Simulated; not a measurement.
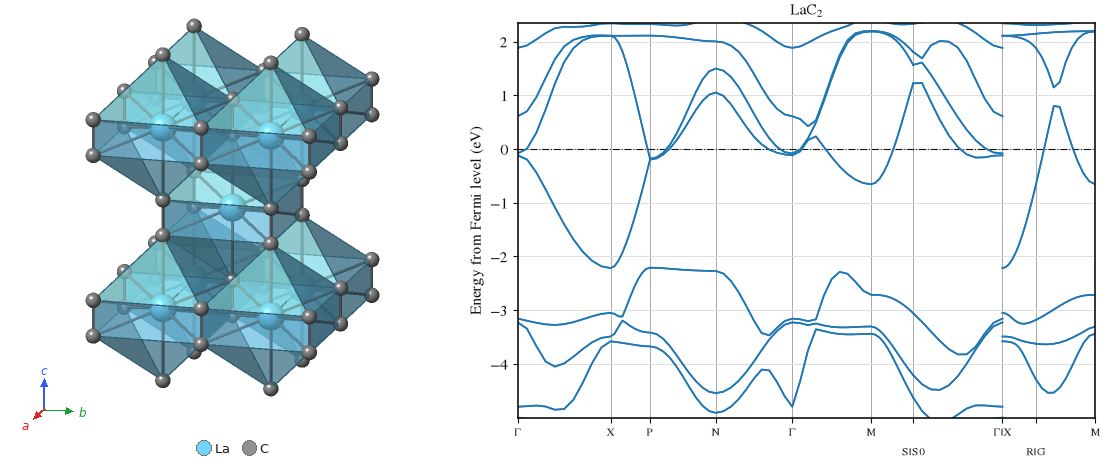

Band structure, beside the structure. Energies are counted from the Fermi level.

This input was run:

```
crystal:
  lattice:
    - [-1.9689228017, 1.9689228017, 3.2795911536]
    - [1.9689228017, -1.9689228017, 3.2795911536]
    - [1.9689228017, 1.9689228017, -3.2795911536]
  atoms:
    - { symbol: La, position: [0.0, 0.0, 0.0] }
    - { symbol: C, position: [0.4012840579, 0.4012840579, 0.0] }
    - { symbol: C, position: [0.5987159421, 0.5987159421, 0.0] }
basis:
  ecutwfc: 420
  ecutrho_ratio: 4
kpoints:
  mp_grid: { grid: [10, 10, 10] }
  band_path:
    path:
      - [[0.0, 0.0, 0.0], [0.0, 0.0, 0.5], [0.25, 0.25, 0.25], [0.0, 0.5, 0.0], [0.0, 0.0, 0.0], [0.5, 0.5, -0.5], [0.34010688, 0.65989312, -0.34010688]]
      - [[-0.34010688, 0.34010688, 0.34010688], [0.0, 0.0, 0.0]]
      - [[0.0, 0.0, 0.5], [-0.18021377, 0.18021377, 0.5]]
      - [[0.5, 0.5, -0.18021377], [0.5, 0.5, -0.5]]
    npoints: 10
hamiltonian:
  xc: pbe
scf:
  occupations: { method: gaussian, width: 0.05 }
output:
  forces: true
  stress: true
  eigenvalues: true
  populations: true
  hubbard: { sites: [{ species: La, l: f }] }
  eigenstates:
    nscf_kmesh: { grid: [16, 16, 16] }
    de_dk: true
    e_range: [-2.5, 2.5]
  write_density: true
  write_potential: true
  elf: true
  volumetric_format: npy
magnetization:
  noncollinear: true
  spin_orbit: true
```

Command:
```bash
dft run input.yaml --threads 4 --pin off --max-ram 9216MiB --backend cpu --events-out ev --progress --plain --runs-dir out
```

Does this material conduct, going by its bands?

Answer. A metal: 4 spinor bands cross the Fermi level along this path (the two partners of a degenerate pair count as two).

On which lines of the path do bands cross the Fermi level?

Answer. Bands cross the Fermi level on Γ–X, X–P, P–N, N–Γ, Γ–M, M–S, S0–Γ and G–M, and not on X–R.

Which levels at P lie nearest to the Fermi level?

Answer. At P the nearest levels lie 0.18 eV below and 2.11 eV above the Fermi level.

Run time: the PBE single point with spin-orbit coupling behind this (3 atoms in its input) took 60 s on 4 threads of AMD EPYC (Zen 3), with a peak memory of 0.89 GiB. The host was shared, and the program was a development build.
